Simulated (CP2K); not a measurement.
# The C K edge of nitrosoethylene in the gas phase

Nitrosoethylene (C₂H₃NO) as a free molecule: its C 1s excitations, computed by linear-response time-dependent DFT in CP2K (PBE with 45 % exact exchange, aug-cc-pVDZ basis) at a relaxed geometry; the core level is corrected by the GW2X method. Each line is drawn as a Gaussian of 0.6 eV full width. Dashed lines mark the ionisation thresholds.

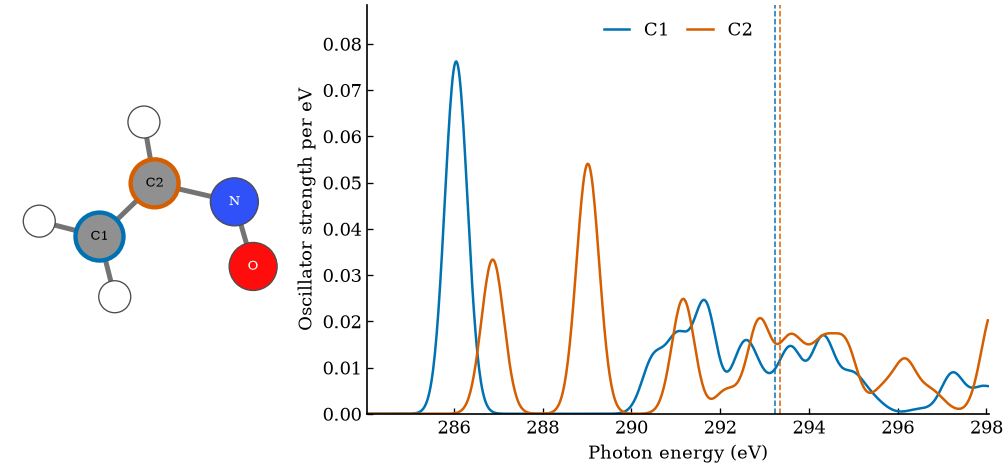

**Which C atom has its first maximum at the lowest photon energy?** C1 (bonded to C and two H), at 286.1 eV.

**How far apart are the first maxima of C1 and C2?** 0.8 eV.

Their ionisation energies agree to within 0.2 eV. Against measured spectra such C 1s lines come out up to 2.5 eV too high, by how much varies from molecule to molecule. Vibrations aren't included. Lines above the threshold stand for a continuum and depend on the basis set.

Run time: 14 s on 2 threads of Arm Neoverse V2, shared host (CP2K, core-level spectrum, PBEh(45%), all-electron, C2H3NO, 7 atoms, basis aug-cc-pVDZ).
